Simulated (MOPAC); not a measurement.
# Energy and gradient calculation, with input and output: BH5S

The run: energy and gradient calculation of BH5S, SMILES [BH3-][SH2+]. Method and program: PM6, closed shell (MOPAC 23.2.5).

The geometry comes from this level: PBE0-D4/def2-TZVP.

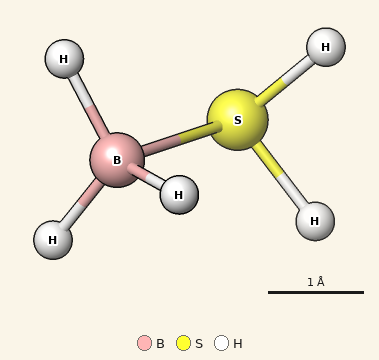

The structure as given in the input (ball-and-stick view, seen at a tilt). Bond lengths as drawn: B–H 1.20 to 1.21 Å, B–S 1.98 Å and H–S 1.35 Å.

The input (calc.mop):
```
PM6 1SCF BONDS GRADIENTS DISP AUX(PRECISION=6) THREADS=1
BH5S, PM6

B     -0.525600 1    -0.461500 1    -0.504300 1
S      0.568600 1     0.977600 1     0.290900 1
H     -1.623200 1     0.036400 1    -0.431500 1
H     -0.344400 1    -1.447600 1     0.159700 1
H     -0.075400 1    -0.482100 1    -1.624500 1
H      0.286000 1     0.903800 1     1.604900 1
H      1.775400 1     0.405500 1     0.458900 1
```

Machine: 1 thread of Intel Xeon (Sapphire Rapids), 128 GiB of memory available, shared host.

Run as:
```bash
mopac calc.mop
```

The program's output:
```
MOPAC v23.2.5
PM6 CALCULATION RESULTS

 *  PM6        - The PM6 Hamiltonian to be used
 *  1SCF       - DO 1 SCF AND THEN STOP
 *  THREADS=1  - MULTI-THREADING NOT USED
 *  AUX        - OUTPUT AUXILIARY INFORMATION
 *  GRADIENTS  - ALL GRADIENTS TO BE PRINTED
 *  DISP       - PRINT DISPERSION AND HYDROGEN BOND ENERGIES
 *  BONDS      - FINAL BOND-ORDER MATRIX TO BE PRINTED
PM6 1SCF BONDS GRADIENTS DISP AUX(PRECISION=6) THREADS=1
 BH5S, PM6

   ATOM   CHEMICAL          X               Y               Z
  NUMBER   SYMBOL      (ANGSTROMS)     (ANGSTROMS)     (ANGSTROMS)

     1       B         -0.52560000  *  -0.46150000  *  -0.50430000  *
     2       S          0.56860000  *   0.97760000  *   0.29090000  *
     3       H         -1.62320000  *   0.03640000  *  -0.43150000  *
     4       H         -0.34440000  *  -1.44760000  *   0.15970000  *
     5       H         -0.07540000  *  -0.48210000  *  -1.62450000  *
     6       H          0.28600000  *   0.90380000  *   1.60490000  *
     7       H          1.77540000  *   0.40550000  *   0.45890000  *

          CARTESIAN COORDINATES

    NO.       ATOM           X           Y           Z

     1         B         -0.5256     -0.4615     -0.5043
     2         S          0.5686      0.9776      0.2909
     3         H         -1.6232      0.0364     -0.4315
     4         H         -0.3444     -1.4476      0.1597
     5         H         -0.0754     -0.4821     -1.6245
     6         H          0.2860      0.9038      1.6049
     7         H          1.7754      0.4055      0.4589

           Empirical Formula: H5 B S  =     7 atoms

      MOLECULAR POINT GROUP   :   Cs

      RHF CALCULATION, NO. OF DOUBLY OCCUPIED LEVELS = 7

 -------------------------------------------------------------------------------
 PM6 1SCF BONDS GRADIENTS DISP AUX(PRECISION=6) THREADS=1
 BH5S, PM6

     1SCF WAS SPECIFIED, SO BFGS WAS NOT USED
     SCF FIELD WAS ACHIEVED

                              PM6 CALCULATION

          FINAL HEAT OF FORMATION =         -1.98504 KCAL/MOL =      -8.30541 KJ/MOL

          TOTAL ENERGY            =      -6864.23129 KCAL/MOL = ELECTRONIC ENERGY + CORE-CORE REPULSION
          ENERGY OF ATOMS         =       6862.24625 KCAL/MOL
                              SUM =         -1.98504 KCAL/MOL
          DISPERSION ENERGY       =          0.00000 KCAL/MOL
                              SUM =         -1.98504 KCAL/MOL = FINAL HEAT OF FORMATION

          TOTAL ENERGY            =       -297.66124 EV
          ELECTRONIC ENERGY       =       -752.65365 EV
          CORE-CORE REPULSION     =        454.99241 EV
          COSMO AREA              =         88.11 SQUARE ANGSTROMS
          COSMO VOLUME            =         71.36 CUBIC ANGSTROMS

          GRADIENT NORM           =         43.92517          =       16.60216 PER ATOM
          IONIZATION POTENTIAL    =         10.243911 EV
          HOMO LUMO ENERGIES (EV) =        -10.244 -0.156
          NO. OF FILLED LEVELS    =          7
          MOLECULAR WEIGHT        =         47.9095         POINT GROUP:  Cs

          MOLECULAR DIMENSIONS (Angstroms)

            Atom       Atom       Distance
            H     6    H     5     3.53275
            H     7    H     3     3.28220
            H     4    S     2     2.17980

          SCF CALCULATIONS        =          1

          WALL-CLOCK TIME         =      0.008 SECONDS
          COMPUTATION TIME        =      0.007 SECONDS

          LARGEST ATOMIC GRADIENTS

          Atom     Label                     Cartesian Gradients           Cartesian Coordinates       |Gradient|
                                           X          Y          Z        X          Y          Z

             2       S                  10.783     26.628      2.433    0.56860    0.97760    0.29090     28.831
             1       B                 -12.746    -24.432     -5.949   -0.52560   -0.46150   -0.50430     28.192
             5       H                   5.097      3.194     -7.750   -0.07540   -0.48210   -1.62450      9.810
             3       H                  -6.596      7.128      1.293   -1.62320    0.03640   -0.43150      9.797
             4       H                   1.816     -6.469      5.205   -0.34440   -1.44760    0.15970      8.499
             6       H                   2.345     -3.545      1.209    0.28600    0.90380    1.60490      4.419
             7       H                  -0.699     -2.503      3.558    1.77540    0.40550    0.45890      4.406

       FINAL  POINT  AND  DERIVATIVES

   PARAMETER     ATOM    TYPE            VALUE        GRADIENT
      1          1  B    CARTESIAN X    -0.525600    -12.745677  KCAL/ANGSTROM
      2          1  B    CARTESIAN Y    -0.461500    -24.432234  KCAL/ANGSTROM
      3          1  B    CARTESIAN Z    -0.504300     -5.949213  KCAL/ANGSTROM
      4          2  S    CARTESIAN X     0.568600     10.782733  KCAL/ANGSTROM
      5          2  S    CARTESIAN Y     0.977600     26.627859  KCAL/ANGSTROM
      6          2  S    CARTESIAN Z     0.290900      2.433012  KCAL/ANGSTROM
      7          3  H    CARTESIAN X    -1.623200     -6.595967  KCAL/ANGSTROM
      8          3  H    CARTESIAN Y     0.036400      7.127691  KCAL/ANGSTROM
      9          3  H    CARTESIAN Z    -0.431500      1.293388  KCAL/ANGSTROM
     10          4  H    CARTESIAN X    -0.344400      1.815848  KCAL/ANGSTROM
     11          4  H    CARTESIAN Y    -1.447600     -6.469094  KCAL/ANGSTROM
     12          4  H    CARTESIAN Z     0.159700      5.205125  KCAL/ANGSTROM
     13          5  H    CARTESIAN X    -0.075400      5.097043  KCAL/ANGSTROM
     14          5  H    CARTESIAN Y    -0.482100      3.194397  KCAL/ANGSTROM
     15          5  H    CARTESIAN Z    -1.624500     -7.749700  KCAL/ANGSTROM
     16          6  H    CARTESIAN X     0.286000      2.344834  KCAL/ANGSTROM
     17          6  H    CARTESIAN Y     0.903800     -3.545455  KCAL/ANGSTROM
     18          6  H    CARTESIAN Z     1.604900      1.209040  KCAL/ANGSTROM
     19          7  H    CARTESIAN X     1.775400     -0.698814  KCAL/ANGSTROM
     20          7  H    CARTESIAN Y     0.405500     -2.503164  KCAL/ANGSTROM
     21          7  H    CARTESIAN Z     0.458900      3.558347  KCAL/ANGSTROM

   ATOM   CHEMICAL          X               Y               Z
  NUMBER   SYMBOL      (ANGSTROMS)     (ANGSTROMS)     (ANGSTROMS)

     1       B         -0.52560000  *  -0.46150000  *  -0.50430000  *
     2       S          0.56860000  *   0.97760000  *   0.29090000  *
     3       H         -1.62320000  *   0.03640000  *  -0.43150000  *
     4       H         -0.34440000  *  -1.44760000  *   0.15970000  *
     5       H         -0.07540000  *  -0.48210000  *  -1.62450000  *
     6       H          0.28600000  *   0.90380000  *   1.60490000  *
     7       H          1.77540000  *   0.40550000  *   0.45890000  *

                             CARTESIAN COORDINATES

   1    B       -0.525600000    -0.461500000    -0.504300000
   2    S        0.568600000     0.977600000     0.290900000
   3    H       -1.623200000     0.036400000    -0.431500000
   4    H       -0.344400000    -1.447600000     0.159700000
   5    H       -0.075400000    -0.482100000    -1.624500000
   6    H        0.286000000     0.903800000     1.604900000
   7    H        1.775400000     0.405500000     0.458900000

           Empirical Formula: H5 B S  =     7 atoms

      MOLECULAR POINT GROUP   :   Cs

                  EIGENVALUES
 -30.67905 -17.93357 -15.59695 -13.06962 -11.10204 -10.86890 -10.24391  -0.15602
   0.18323   0.69272   1.65243   1.66355   1.80806   2.66490   3.00095   4.52731
   6.06955   6.15470

              NET ATOMIC CHARGES AND DIPOLE CONTRIBUTIONS

  ATOM NO.   TYPE          CHARGE      No. of ELECS.   s-Pop       p-Pop       d-Pop
    1          B          -0.722867        3.7229     1.15784     2.56503
    2          S           0.126683        5.8733     1.84862     3.84001     0.18469
    3          H           0.100516        0.8995     0.89948
    4          H           0.099555        0.9004     0.90044
    5          H           0.100574        0.8994     0.89943
    6          H           0.147780        0.8522     0.85222
    7          H           0.147759        0.8522     0.85224
 DIPOLE           X         Y         Z       TOTAL
 POINT-CHG.     2.649     2.219     2.476     4.251
 HYBRID         0.036    -0.160     0.116     0.201
 SUM            2.685     2.059     2.592     4.262

          ATOMIC ORBITAL ELECTRON POPULATIONS

     Atom    s        px        py        pz      x^2-y^2     xz        z^2       yz        xy
    1  B   1.15784   0.86081   0.77065   0.93356
    2  S   1.84862   1.11401   1.61402   1.11198   0.03806   0.01258   0.09643   0.00490   0.03272
    3  H   0.89948
    4  H   0.90044
    5  H   0.89943
    6  H   0.85222
    7  H   0.85224

          BONDING CONTRIBUTION OF EACH M.O.

  0.9089  1.8121  1.9860  1.5534  1.8186  2.0784  1.1569 -0.3623 -0.9155 -1.1426
 -0.0546 -0.0494 -0.2354 -1.1587 -1.6027 -1.9364 -1.9295 -1.9272

            (VALENCIES)   BOND ORDERS

     1  B     (3.672)     4  H 0.976     3  H 0.966     5  H 0.966     2  S 0.748

     2  S     (2.716)     6  H 0.964     7  H 0.964     1  B 0.748     3  H 0.015     5  H 0.015

     3  H     (0.990)     1  B 0.966     2  S 0.015

     4  H     (0.990)     1  B 0.976

     5  H     (0.990)     1  B 0.966     2  S 0.015

     6  H     (0.978)     2  S 0.964

     7  H     (0.978)     2  S 0.964

 *                    *
 * JOB ENDED NORMALLY *
 *                    *

 TOTAL JOB TIME:             0.02 SECONDS

 == MOPAC DONE ==
```

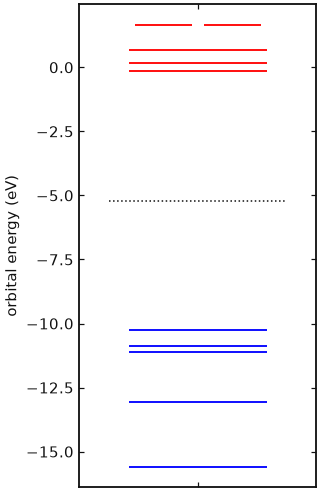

Orbital energies near the frontier; the dotted line parts filled from empty levels, and levels within 0.02 eV of each other stand side by side. Highest filled −10.24 eV, lowest empty −0.16 eV, 10.08 eV apart.

Results in brief:

```tsv
quantity	value
outcome	converged
total energy	−10.938849 hartree
dispersion energy	0.000000 hartree
heat of formation	−1.99 kcal/mol
basis functions	18
largest force	1.250 eV/Å
HOMO	−10.24 eV
LUMO	−0.16 eV
dipole moment	4.26 D
peak memory	0.11 GiB
```

Notes:

MOPAC's energies along a path are heats of formation.
